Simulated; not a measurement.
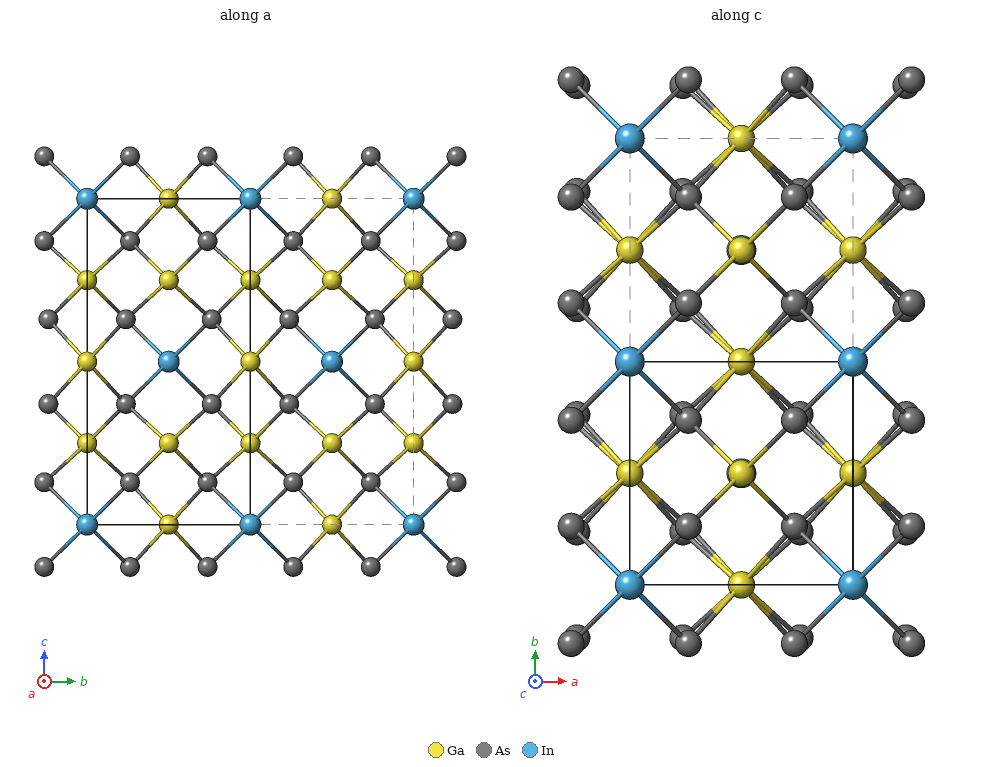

The structure above is drawn in ball-and-stick style and viewed along the a axis and along the c axis. A block of 1×2×1 cells is shown, with one conventional unit cell in solid outline. A few atoms beyond the faces are included.

InGa₃As₄, space group I-42m (No. 121), a = 5.78 Å, b = 5.78 Å, c = 11.54 Å, α = 90.00°, β = 90.00°, γ = 90.00°.

Method used: difference of finished runs, DFT, r2SCAN, plane waves, PAW. It ran with plane waves up to 500 eV.

### What does the calculation say: metal or gapped?

A semiconductor at this level, with a gap of 0.63 eV.

Provenance: a structure type filled with these elements by a generator (whether the compound takes this form wasn't checked). Earlier steps of the study may have refined or changed the cell and positions. It went into a calculation with the program.
